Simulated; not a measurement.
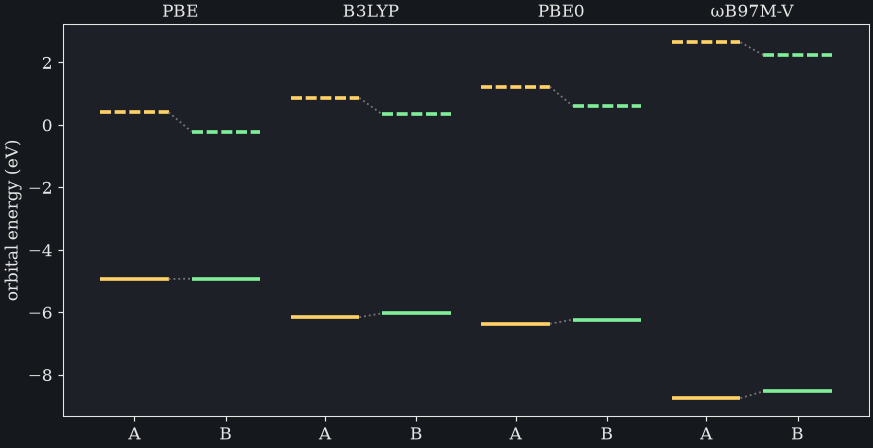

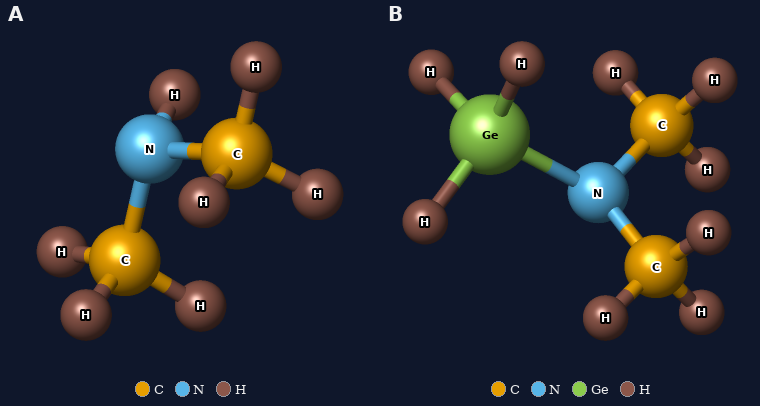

One change: A, C₂H₇N (SMILES CNC), becomes B, C₂H₉GeN (SMILES C[N](C)[GeH3]). H on N is replaced by GeH₃. HOMO (solid) and LUMO (dashed) computed in def2-TZVPP at PBE0-D4/def2-TZVP geometries, both minima by their frequencies, gas phase. Empty levels above zero depend strongly on the basis.

**What does the change do to HOMO and LUMO?**

PBE: the HOMO hardly moves, the LUMO falls by 0.62 eV, and the separation goes from 5.34 to 4.71 eV. B3LYP: the HOMO rises by 0.12 eV, the LUMO falls by 0.52 eV, and the separation goes from 7.02 to 6.38 eV. PBE0: the HOMO rises by 0.13 eV, the LUMO falls by 0.62 eV, and the separation goes from 7.59 to 6.84 eV. ωB97M-V: the HOMO rises by 0.22 eV, the LUMO falls by 0.41 eV, and the separation goes from 11.40 to 10.77 eV.

**Do the functionals agree on the effect?**

They agree on the direction for both levels; the HOMO shift lies between 0.01 and 0.22 eV and the LUMO shift between −0.62 and −0.41 eV, while the separations themselves differ by up to 6.1 eV between functionals.
